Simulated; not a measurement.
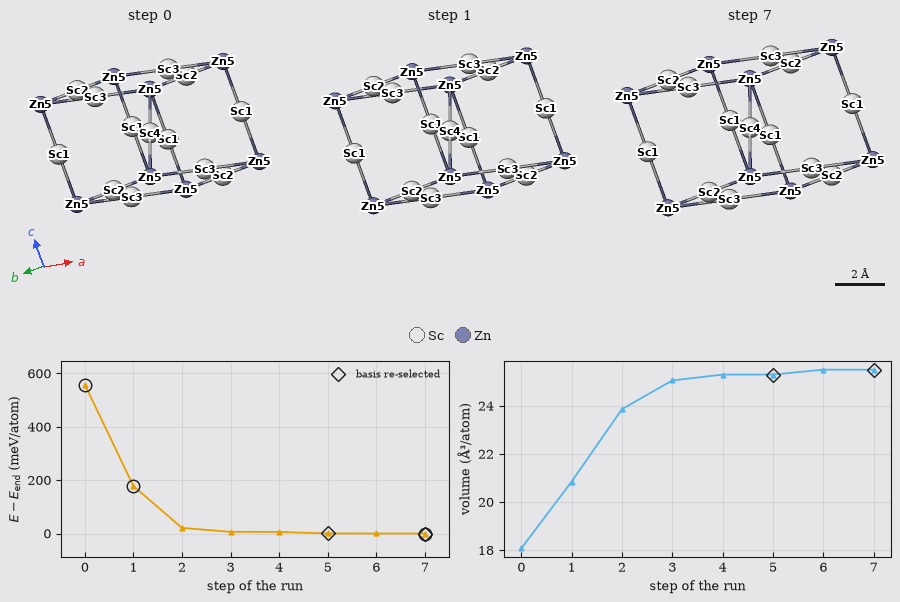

Frames of a relaxation of a crystal of Sc$_{4}$Zn (a generated structure, set up in Im-3m) (coarse preliminary run), marked on the history of the run. The picture is a ball-and-stick view of the cell of the calculation, seen from a free direction.

Level of theory: DFT PBE, scalar-relativistic, plane waves, PAW. Set-up: plane-wave cutoff 420 eV; k-point mesh 4 × 4 × 4; occupations gaussian; smearing width 0.1 eV; no spin polarisation; cell and atoms relaxed; force threshold 0.04 eV/Å; at most 70 steps.

Question: What happens along the run?

Answer: After 5 accepted moves (7 points after the start) the energy has fallen by 558 meV per atom. All forces vanish by symmetry, so only the cell relaxes. Pressure: 31.45 GPa at the start and 0.05 GPa at the end. The SCF was repeated twice at an unchanged geometry on a basis and grid sized afresh for the cell, which shifted the energy by 5.6 meV per atom at most. No atom moves by more than 0.005 Å relative to the cell. Cell: a = b = c 4.897 → 5.492 Å (+12.2 %). Volume +41.1 %. Among the contacts that change: Sc1–Sc2 2.827 → 3.171 Å, Sc1–Zn5 2.448 → 2.746 Å. The space group stays Im-3m (No. 229). Energy changes below include the shifts from bases selected anew. From step 0 to 1: volume +15.3 %, energy −380 meV per atom. From step 1 to 7: volume +22.3 %, energy −178 meV per atom.

```
step  E − E(0), meV/atom  pressure, GPa  volume, Å³/atom                      note
   0                0.00          31.45           18.075                          
   1             -380.46          14.22           20.850                          
   2             -537.49           3.53           23.861                          
   3             -552.17           0.57           25.054                          
   4             -552.56           0.03           25.298                          
   5             -558.11           0.45           25.298  same geometry, new basis
   6             -558.39           0.06           25.501                          
   7             -558.43           0.05           25.501  same geometry, new basis
```

Timing: the PBE cell relaxation behind this (5 atoms in its input) took 16 s of wall time on one thread of Intel Xeon Platinum 8488C (Sapphire Rapids), with a peak memory of 0.44 GiB. Command: `dft run input.yaml --threads 1 --pin off --max-ram 2048MiB --backend cpu --events-out ev --progress --plain --runs-dir out`. The host was shared, so the time is rough. The program was a development build.
